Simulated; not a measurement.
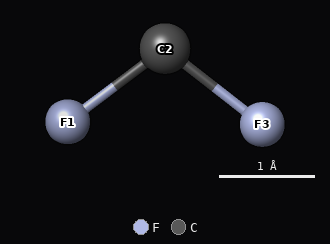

Figure 1. The structure as given in the input (ball-and-stick view, seen on its broad side; atoms are numbered from 1 in the order of the input).

# Run report: CF2, single-point calculation

- system: CF2
- method: PBE0/def2-SVP, RKS, dispersion D4

The geometry was optimised with B3LYP/def2-SVP.

The program's output:
```
Functional definition: PBE0
  name "PBE0"
  parameter a = 0.25
  parameter kappa = 0.804
  parameter beta = 0.06672455060314922
  exchange = (1 - a)*pbe_x(kappa = kappa, mu = beta*pi^2/3) + a*exact_x
  correlation = pbe_c(beta = beta)
408 factors; integrals over basis functions are off by at most 1.0e-3 eV
mean field evaluation 1: about -6455.9312 eV, gradient 2.2e1 eV
mean field evaluation 2: about -6455.3590 eV, gradient 3.0e1 eV
mean field evaluation 4: about -6456.6470 eV, gradient 2.7e-1 eV
mean field evaluation 8: about -6456.6466 eV, gradient 5.0e-3 eV
mean field -6456.64659596 eV, -237.2773859291 hartree, gradient 5.7e-6 eV, S^2 0.000000; 0 other end points of the search recorded, 0 dependent functions left out
reference -6456.64660492 eV, -237.2773862587 hartree; 12, 12 occupied and 30, 30 virtual orbitals, 408 factors
Total energy: -6456.66353127 eV, -237.2780082906 hartree
```

The run was set up as follows.

Input:
```yaml
crystal:
  periodic: [false, false, false]
  atoms:
    - {symbol: F, position_ang: [1.131287, -1.168778, -0.660815]}
    - {symbol: C, position_ang: [0.188365, -0.594714, 0.023303]}
    - {symbol: F, position_ang: [-0.285452, -1.531809, 0.787512]}
basis:
  gaussian:
    orbitals: def2-SVP
hamiltonian:
  xc: pbe0
  dispersion: d4
```

Launched with:
```bash
dft run molecule.yaml --threads 1 --pin off --max-ram 3480MiB --events-out events.jsonl --progress --plain --runs-dir runs
```

Key numbers:

| quantity | value |
| --- | --- |
| outcome | converged |
| total energy | −237.278008 hartree |
| SCF energy | −237.277386 hartree |
| dispersion energy | −0.000622 hartree |
| basis functions | 42 |
| SCF solution under orbital rotations | stable |
| hardware | 1 thread of Arm Neoverse V1, 24 GiB of memory available, shared host |
| wall time | 0.52 s |
| peak memory | 0.083 GiB |
